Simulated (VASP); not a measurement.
# CoSi: structure and properties in VASP, part 8 of 12

Wanted: the relaxed cell of CoSi and its properties. The start is a computed cell from the Materials Project.

VASP 6.6.1; PBE with D3(BJ), DFT+U (Co d 3 eV), spin-polarised from a ferromagnetic start; plane waves and PAW (Co, Si).

Still holding for the runs below: A U on the itinerant d states of such a compound is hard to justify; it moves the bands at the Fermi level.

So far. Step 6 (Density of states (PBE + D3(BJ) + U)): The finer mesh and the other smearing move the Fermi level by -0.04 eV from the 6×6×6 run, a small shift, which tests the Fermi level alone. Of the states within 0.3 eV of the Fermi level, the largest shares in the PAW spheres are Co d 83 %. The rest lies in smaller channels or between the spheres. Step 7 (Vibrations at Γ (PBE + D3(BJ) + U)): The three acoustic modes lie within 0.1 cm⁻¹ of zero, and all others are real.

## (8) Independent-particle dielectric function (PBE + D3(BJ) + U)

LOPTICS sums transitions from filled to empty bands. The mesh is finer than in the run before. NBANDS is raised for it.

INCAR reads:

```
SYSTEM = CoSi
PREC = Accurate
ENCUT = 400
EDIFF = 1E-06
NELM = 100
ISMEAR = 0
SIGMA = 0.05
LREAL = .FALSE.
ALGO = Normal
GGA = PE
IVDW = 12
NBANDS = 90
ISPIN = 2
MAGMOM = 2 2 2 2 0 0 0 0
LDAU = .TRUE.
LDAUTYPE = 2
LDAUL = 2 -1
LDAUU = 3 0
LDAUJ = 0 0
LDAUPRINT = 1
LASPH = .TRUE.
LMAXMIX = 4
LORBIT = 11
LWAVE = .FALSE.
LCHARG = .FALSE.
KPAR = 4
LOPTICS = .TRUE.
NEDOS = 1500
CSHIFT = 0.1
```

POSCAR reads:

```
CoSi
1.0
    4.3353836542      0.0000000000      0.0000000000
    0.0000000000      4.3353836542      0.0000000000
    0.0000000000      0.0000000000      4.3353836542
Co Si
4 4
Direct
    0.8542424464      0.6457575536      0.3542424464
    0.6457575536      0.3542424464      0.8542424464
    0.3542424464      0.8542424464      0.6457575536
    0.1457575536      0.1457575536      0.1457575536
    0.1565623114      0.3434376886      0.6565623114
    0.3434376886      0.6565623114      0.1565623114
    0.6565623114      0.1565623114      0.3434376886
    0.8434376886      0.8434376886      0.8434376886
```

KPOINTS reads:

```
Automatic mesh
0
Gamma
9 9 9
0 0 0
```

PAW data sets: Co and Si (PBE family, release 64).

Command:

```sh
$ mpirun -np 4 vasp_std
```

Log:

```text
[... set-up lines as in an earlier step ...]
 entering main loop
       N       E                     dE             d eps       ncg     rms          rms(c)
DAV:   1     0.333876671234E+03    0.33388E+03   -0.12727E+04 16320   0.556E+02
DAV:   2    -0.217992623314E+01   -0.33606E+03   -0.29116E+03 16208   0.163E+02
DAV:   3    -0.452889421749E+02   -0.43109E+02   -0.38935E+02 18054   0.596E+01
DAV:   4    -0.466476518850E+02   -0.13587E+01   -0.13491E+01 18800   0.109E+01
DAV:   5    -0.466769735711E+02   -0.29322E-01   -0.29307E-01 24640   0.133E+00    0.311E+01
DAV:   6    -0.514392436222E+02   -0.47623E+01   -0.10175E+01 21546   0.480E+01    0.232E+01
DAV:   7    -0.439231916101E+02    0.75161E+01   -0.86773E+00 20932   0.341E+01    0.803E+00
DAV:   8    -0.438710572874E+02    0.52134E-01   -0.23502E-01 23680   0.316E+00    0.303E+00
DAV:   9    -0.439567253261E+02   -0.85668E-01   -0.71285E-02 24890   0.152E+00    0.162E+00
DAV:  10    -0.439915498300E+02   -0.34825E-01   -0.34418E-02 25072   0.124E+00    0.681E-01
DAV:  11    -0.439954965157E+02   -0.39467E-02   -0.17034E-02 22886   0.509E-01    0.265E-01
DAV:  12    -0.439962993816E+02   -0.80287E-03   -0.29538E-03 19124   0.246E-01    0.141E-01
DAV:  13    -0.439965275160E+02   -0.22813E-03   -0.24904E-04 18560   0.616E-02    0.468E-02
DAV:  14    -0.439965575475E+02   -0.30031E-04   -0.70546E-05 19560   0.319E-02    0.205E-02
DAV:  15    -0.439965611029E+02   -0.35554E-05   -0.55201E-06 19614   0.103E-02    0.883E-03
DAV:  16    -0.439965619065E+02   -0.80359E-06   -0.21466E-06 14978   0.568E-03
   1 F= -.48207096E+02 E0= -.48206191E+02  d E =-.180837E-02  mag=     0.0009
 optical routines
 imaginary and real dielectric function
 recalculating local potential from charge density
 direction            1
 direction            2
 direction            3
```

The job ended after 3.5 min (4 MPI ranks of AMD EPYC 7R43, shared host; peak memory 2.5 GiB).

OUTCAR, selected parts (step 8):

```text
   k-points           NKPTS =     45   k-points in BZ     NKDIM =     45   number of bands    NBANDS=     90

   NELECT =      52.0000    total number of electrons

atom =   1  type =  1  l = 2

 onsite density matrix

spin component  1

  0.7673  0.0149 -0.0110 -0.0149  0.0048
  0.0149  0.7673  0.0013 -0.0149 -0.0119
 -0.0110  0.0013  0.7993 -0.0097 -0.0000
 -0.0149 -0.0149 -0.0097  0.7673 -0.0071
  0.0048 -0.0119 -0.0000 -0.0071  0.7993

spin component  2

  0.7673  0.0149 -0.0110 -0.0149  0.0048
  0.0149  0.7673  0.0013 -0.0149 -0.0120
 -0.0110  0.0013  0.7993 -0.0097 -0.0000
 -0.0149 -0.0149 -0.0097  0.7673 -0.0071
  0.0048 -0.0120 -0.0000 -0.0071  0.7993

 occupancies and eigenvectors

  o =  0.7481  v =  0.0000  0.0000  0.0000  0.0000  0.0000  0.6158 -0.7290  0.1300 -0.1132 -0.2443      0.0000  0.0000  0.0000  0.0000  0.0000  0.0000  0.0000  0.0000  0.0000  0.0000
  o =  0.7481  v =  0.0000  0.0000  0.0000  0.0000  0.0000  0.4862  0.2902  0.2443  0.7764  0.1300      0.0000  0.0000  0.0000  0.0000  0.0000  0.0000  0.0000  0.0000  0.0000  0.0000
  o =  0.7482  v = -0.1909  0.7547  0.0468  0.5638  0.2719  0.0000  0.0000  0.0000  0.0000  0.0000      0.0000  0.0000  0.0000  0.0000  0.0000  0.0000  0.0000  0.0000  0.0000  0.0000
  o =  0.7482  v =  0.7612 -0.2153  0.2719  0.5460 -0.0468  0.0000  0.0000  0.0000  0.0000  0.0000      0.0000  0.0000  0.0000  0.0000  0.0000  0.0000  0.0000  0.0000  0.0000  0.0000
  o =  0.7971  v = -0.5774 -0.5774  0.0000  0.5774  0.0000  0.0000  0.0000  0.0000  0.0000  0.0000      0.0000  0.0000  0.0000  0.0000  0.0000  0.0000  0.0000  0.0000  0.0000  0.0000
  o =  0.7972  v =  0.0000  0.0000  0.0000  0.0000  0.0000 -0.5774 -0.5774  0.0000  0.5774  0.0000      0.0000  0.0000  0.0000  0.0000  0.0000  0.0000  0.0000  0.0000  0.0000  0.0000
  o =  0.8035  v =  0.0000 -0.1951  0.3887 -0.1951  0.8791  0.0000  0.0000  0.0000  0.0000  0.0000      0.0000  0.0000  0.0000  0.0000  0.0000  0.0000  0.0000  0.0000  0.0000  0.0000
  o =  0.8035  v =  0.2253 -0.1126 -0.8791  0.1126  0.3887  0.0000  0.0000  0.0000  0.0000  0.0000      0.0000  0.0000  0.0000  0.0000  0.0000  0.0000  0.0000  0.0000  0.0000  0.0000
  o =  0.8035  v =  0.0000  0.0000  0.0000  0.0000  0.0000  0.2260 -0.1130 -0.8800  0.1130  0.3860      0.0000  0.0000  0.0000  0.0000  0.0000  0.0000  0.0000  0.0000  0.0000  0.0000
  o =  0.8035  v =  0.0000  0.0000  0.0000  0.0000  0.0000  0.0000 -0.1957  0.3860 -0.1957  0.8800      0.0000  0.0000  0.0000  0.0000  0.0000  0.0000  0.0000  0.0000  0.0000  0.0000

atom =   2  type =  1  l = 2

 onsite density matrix

spin component  1

  0.7673 -0.0149 -0.0110  0.0149  0.0048
 -0.0149  0.7673 -0.0013 -0.0149  0.0119
 -0.0110 -0.0013  0.7993  0.0097 -0.0000
  0.0149 -0.0149  0.0097  0.7673  0.0071
  0.0048  0.0119 -0.0000  0.0071  0.7993

spin component  2

  0.7673 -0.0149 -0.0110  0.0149  0.0048
 -0.0149  0.7673 -0.0013 -0.0149  0.0120
 -0.0110 -0.0013  0.7993  0.0097 -0.0000
  0.0149 -0.0149  0.0097  0.7673  0.0071
  0.0048  0.0120 -0.0000  0.0071  0.7993

 occupancies and eigenvectors

  o =  0.7481  v =  0.0000  0.0000  0.0000  0.0000  0.0000  0.1391 -0.5992  0.1543 -0.7383  0.2297      0.0000  0.0000  0.0000  0.0000  0.0000  0.0000  0.0000  0.0000  0.0000  0.0000
  o =  0.7481  v =  0.0000  0.0000  0.0000  0.0000  0.0000  0.7722  0.5065  0.2297 -0.2656 -0.1543      0.0000  0.0000  0.0000  0.0000  0.0000  0.0000  0.0000  0.0000  0.0000  0.0000
  o =  0.7482  v =  0.7748  0.4954  0.2314 -0.2794 -0.1502  0.0000  0.0000  0.0000  0.0000  0.0000      0.0000  0.0000  0.0000  0.0000  0.0000  0.0000  0.0000  0.0000  0.0000  0.0000
  o =  0.7482  v =  0.1247 -0.6087  0.1502 -0.7334  0.2314  0.0000  0.0000  0.0000  0.0000  0.0000      0.0000  0.0000  0.0000  0.0000  0.0000  0.0000  0.0000  0.0000  0.0000  0.0000
  o =  0.7971  v =  0.5774 -0.5774 -0.0000  0.5774  0.0000  0.0000  0.0000  0.0000  0.0000  0.0000      0.0000  0.0000  0.0000  0.0000  0.0000  0.0000  0.0000  0.0000  0.0000  0.0000
[...]
spin component  2

  0.7673  0.0149  0.0110  0.0149 -0.0048
  0.0149  0.7673 -0.0013  0.0149  0.0120
  0.0110 -0.0013  0.7993 -0.0097 -0.0000
  0.0149  0.0149 -0.0097  0.7673 -0.0071
 -0.0048  0.0120 -0.0000 -0.0071  0.7993

 occupancies and eigenvectors

  o =  0.7481  v =  0.0000  0.0000  0.0000  0.0000  0.0000 -0.7846  0.3880  0.2541  0.3966 -0.1096      0.0000  0.0000  0.0000  0.0000  0.0000  0.0000  0.0000  0.0000  0.0000  0.0000
  o =  0.7481  v =  0.0000  0.0000  0.0000  0.0000  0.0000  0.0050 -0.6820  0.1096  0.6770  0.2541      0.0000  0.0000  0.0000  0.0000  0.0000  0.0000  0.0000  0.0000  0.0000  0.0000
  o =  0.7482  v =  0.3618  0.4223 -0.2153 -0.7840 -0.1725  0.0000  0.0000  0.0000  0.0000  0.0000      0.0000  0.0000  0.0000  0.0000  0.0000  0.0000  0.0000  0.0000  0.0000  0.0000
  o =  0.7482  v =  0.6965 -0.6615 -0.1725 -0.0349  0.2153  0.0000  0.0000  0.0000  0.0000  0.0000      0.0000  0.0000  0.0000  0.0000  0.0000  0.0000  0.0000  0.0000  0.0000  0.0000
  o =  0.7971  v = -0.5774 -0.5774  0.0000 -0.5774 -0.0000  0.0000  0.0000  0.0000  0.0000  0.0000      0.0000  0.0000  0.0000  0.0000  0.0000  0.0000  0.0000  0.0000  0.0000  0.0000
  o =  0.7972  v =  0.0000  0.0000  0.0000  0.0000  0.0000 -0.5774 -0.5774 -0.0000 -0.5774 -0.0000      0.0000  0.0000  0.0000  0.0000  0.0000  0.0000  0.0000  0.0000  0.0000  0.0000
  o =  0.8035  v =  0.2146 -0.0480  0.9556 -0.1666 -0.1033  0.0000  0.0000  0.0000  0.0000  0.0000      0.0000  0.0000  0.0000  0.0000  0.0000  0.0000  0.0000  0.0000  0.0000  0.0000
  o =  0.8035  v = -0.0684  0.2201  0.1033 -0.1516  0.9556  0.0000  0.0000  0.0000  0.0000  0.0000      0.0000  0.0000  0.0000  0.0000  0.0000  0.0000  0.0000  0.0000  0.0000  0.0000
  o =  0.8035  v =  0.0000  0.0000  0.0000  0.0000  0.0000 -0.1963  0.0012 -0.9557  0.1951 -0.1006      0.0000  0.0000  0.0000  0.0000  0.0000  0.0000  0.0000  0.0000  0.0000  0.0000
  o =  0.8035  v =  0.0000  0.0000  0.0000  0.0000  0.0000 -0.1119  0.2260 -0.1006 -0.1140  0.9557      0.0000  0.0000  0.0000  0.0000  0.0000  0.0000  0.0000  0.0000  0.0000  0.0000

 E-fermi :  12.8289

 spin component 1
 k-point     1 :       0.0000    0.0000    0.0000
  band No.  band energies     occupation
    ...
     23      11.8387      1.00000
     24      11.8387      1.00000
     25      12.8078      0.72394
     26      12.8078      0.72394
     27      12.8078      0.72394
     28      15.6814      0.00000
     29      15.6814      0.00000
     30      15.6814      0.00000
     31      16.0860      0.00000
     32      16.0860      0.00000
    ...

 k-point     2 :       0.1111    0.0000    0.0000
  band No.  band energies     occupation
    ...
     22      11.8171      1.00000
     23      11.8476      1.00000
     24      11.9418      1.00000
     25      12.6294      1.00000
     26      12.7718      0.94660
     27      13.1038      0.00000
     28      15.1945      0.00000
     29      15.3454      0.00000
     30      15.6621      0.00000
     31      15.7402      0.00000
    ...

 Edisp (eV)   -4.21053

  Total      -0.00666    -0.00666    -0.00666     0.00000     0.00000     0.00000
  in kB      -0.13097    -0.13097    -0.13097     0.00000     0.00000     0.00000
  external pressure =       -0.13 kB  Pullay stress =        0.00 kB

 POSITION                                       TOTAL-FORCE (eV/Angst)
 -----------------------------------------------------------------------------------
      3.70347      2.79961      1.53578        -0.003005      0.003005     -0.003005
      2.79961      1.53578      3.70347         0.003005     -0.003005     -0.003005
      1.53578      3.70347      2.79961        -0.003005     -0.003005      0.003005
      0.63191      0.63191      0.63191         0.003005      0.003005      0.003005
      0.67876      1.48893      2.84645        -0.000278      0.000278     -0.000278
      1.48893      2.84645      0.67876         0.000278     -0.000278     -0.000278
      2.84645      0.67876      1.48893        -0.000278     -0.000278      0.000278
      3.65663      3.65663      3.65663         0.000278      0.000278      0.000278
 -----------------------------------------------------------------------------------
    total drift:                                0.000000      0.000000      0.000000

  FREE ENERGIE OF THE ION-ELECTRON SYSTEM (eV)
  ---------------------------------------------------
  free  energy   TOTEN  =       -48.2070955342 eV

  energy  without entropy=      -48.2052871637  energy(sigma->0) =      -48.20619135

 plasma frequency squared (from intraband transitions) (eV^2)
  --------------------------------------------------------------------------------------
       1.035      -0.000       0.000
       0.000       1.035       0.000
       0.000       0.000       1.035

[... 9 parts as in an earlier step ...]

[... 13 further parts left out ...]
```

These are independent-particle spectra without excitons or local fields, and fine structure depends on the mesh and on CSHIFT. The intraband (Drude) part is not in this spectrum.

Numbers from this step:

```
SCF cycles           : 16
bands                : 90
irreducible k-points : 45
Fermi energy         : 12.83 eV
pressure             : -0.01310 GPa
```

The imaginary dielectric function, xx has structure finer than the step of the table below, so its rows give means over 2 eV, whole bins alone (the curve runs from 0 to 25.0 eV). Peaks (eV: height): 0.8: 43.2.

Imaginary dielectric function, xx against photon energy; means over each step:

```csv
photon energy (eV),"imaginary dielectric function, xx"
2,16.0
4,11.6
6,13.2
8,9.30
10,4.55
12,2.66
14,1.80
16,1.07
18,0.720
20,0.526
22,0.401
```

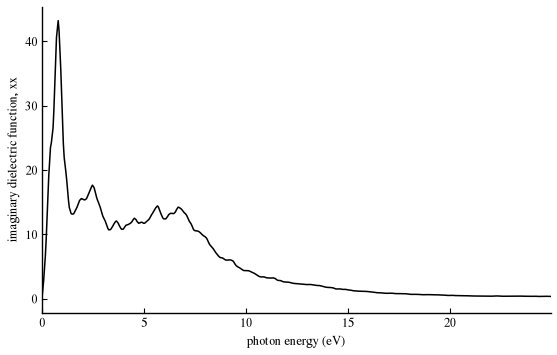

Imaginary dielectric function, xx, plotted against photon energy.

Table of real dielectric function, xx by photon energy:

```csv
photon energy (eV),"real dielectric function, xx"
0.0,51.9
2.5,9.11
5.0,5.49
7.5,-3.09
10.0,-3.40
12.5,-2.15
15.0,-1.59
17.5,-0.859
20.0,-0.427
22.5,-0.0978
```

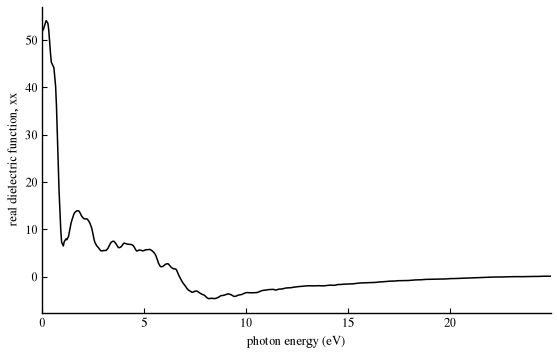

Real dielectric function, xx against photon energy.

(Part 8 of 12 ends here.)

[Lines on the potential files, build, host, timing and source positions are cut from VASP's logs without a mark.]

[Logs are printed without paths, hosts, clocks, repeated set-up lines and the standing remarks that a program may print on its own settings, such as how far it seeks lower states.]

[Hosts, paths, dates, database ids (printed as entryN), source tags and the programs' standing remarks are cut or masked in the printed files.]

[A measured line is paired with the nearest computed mode of its activity, which favours agreement.]

[In band tables of VASP the shares of atoms and orbitals are scaled to a sum of 1 inside the atoms' spheres.]
